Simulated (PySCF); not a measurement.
## Electronic structure of C₁₀H₁₀Cl₄N₂Si in real space

Input

```
{"job": {"kind": "nmr", "xc": "PBE0", "basis": "pcSseg-1"}, "charge": 0, "multiplicity": 1}
Si    -0.004851    -0.001746     0.000621
N     -0.012141    -0.002875     2.006036
C      0.843163     0.776017     2.680790
C      0.866910     0.801345     4.067428
C     -0.022982    -0.004526     4.771827
C     -0.907259    -0.809470     4.059473
C     -0.872847    -0.782492     2.673132
H      1.514174     1.383392     2.072477
H      1.579645     1.449547     4.578828
H     -0.027352    -0.005143     5.864427
H     -1.623821    -1.458507     4.564492
H     -1.538958    -1.389091     2.058803
N      0.001668    -0.000759    -2.004743
C     -0.770354     0.862691    -2.677171
C     -0.791894     0.892827    -4.063711
C      0.010500     0.001603    -4.770254
C      0.808280    -0.890885    -4.060166
C      0.777992    -0.863009    -2.673700
H     -1.375649     1.533895    -2.067136
H     -1.435056     1.611408    -4.573369
H      0.013952     0.002545    -5.862853
H      1.454548    -1.608760    -4.566924
H      1.379261    -1.535521    -2.061113
Cl     2.178794    -0.102068     0.005874
Cl    -2.188436     0.098024    -0.009391
Cl     0.094909     2.182563     0.005301
Cl    -0.104769    -2.186585     0.001440
```

Run with:

```sh
OMP_NUM_THREADS=2 python probes_run.py task.json out
```

Geometry: PBE0-D3(BJ)/def2-SVP.

Computed with PySCF, PBE0/pcSseg-1, SCF density, gas phase, non-relativistic.

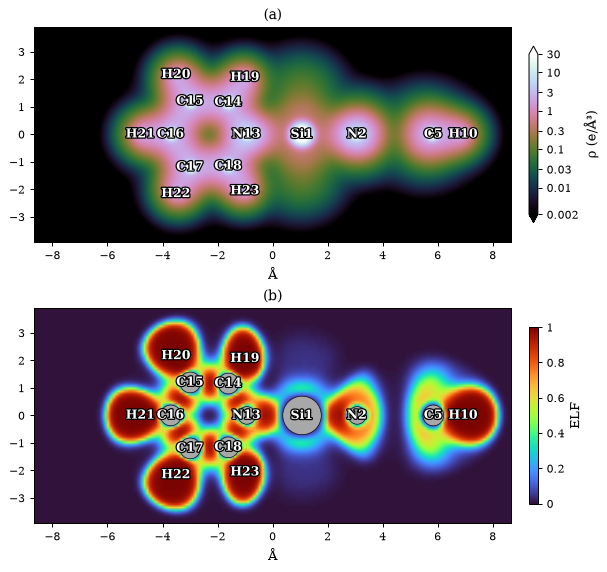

Figure 1. (a) total electron density; (b) electron localisation function on the plane of atoms C14, N13 and C18. Grey discs cover the atomic cores in the ELF map.

Question: Read the bonding off the picture.

Answer: The plane passes through Si, N, C and H nuclei.
C–N (1.34 Å): ρ is about 2.4 e/Å³ halfway; the ELF peaks at about 0.90 between the atoms (localised, covalent bonding).
C–C (1.39 Å): the density is about 2.1 e/Å³ at the midpoint; the ELF peaks at about 0.95 between the atoms (a covalent bond).
Si–N (2.01 Å): ρ at the midpoint is about 0.65 e/Å³; the ELF peaks at about 0.95 between the atoms: a polar covalent bond.
C–H (1.09 Å): the density is about 2.1 e/Å³ at the midpoint; the ELF climbs to about 1 towards the hydrogen, as it does in any bond to H: an ordinary covalent bond to hydrogen.

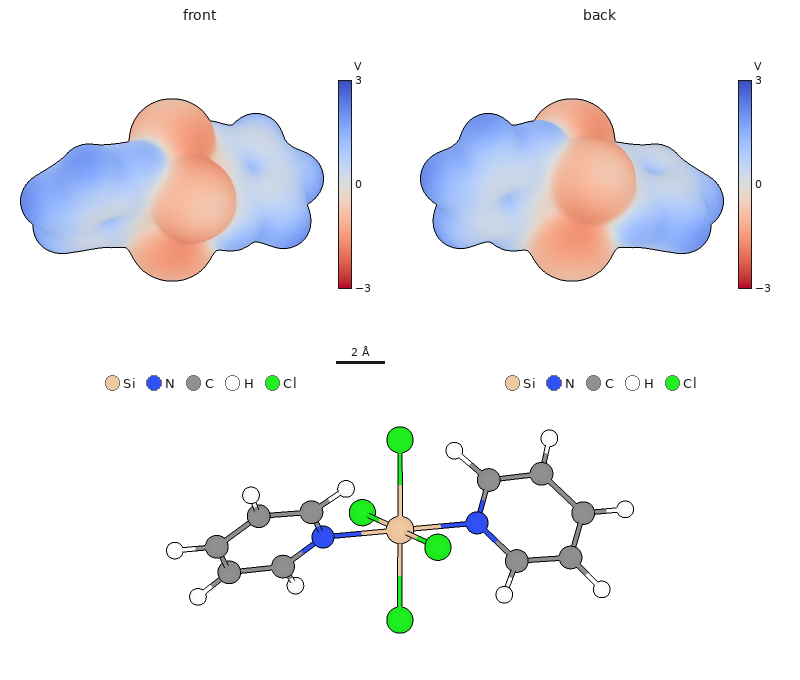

Figure 2. The molecular electrostatic potential painted on the density surface at 0.004 e/bohr³, seen from the front and from behind; the colour scale runs from red (negative) to blue (positive). The bare structure is drawn below in the same view.

Question: Which sites attract a positive test charge, and which a negative one?

Answer: A positive charge is drawn to the negative regions and a negative charge to the positive ones. The most negative region (about −1.6 V, or −37 kcal/mol for a unit charge) lies over Cl24, Cl25, Cl26 and Cl27, the most positive (about +2.0 V, or +46 kcal/mol for a unit charge) over H10 and H21.

Time and hardware: the PBE0/pcSseg-1 NMR shielding run behind this (27 atoms in its input) took 2.1 min (wall time) on 2 threads of Intel Xeon 6975P-C, with a peak memory of 3.3 GiB. The host was shared with other jobs.
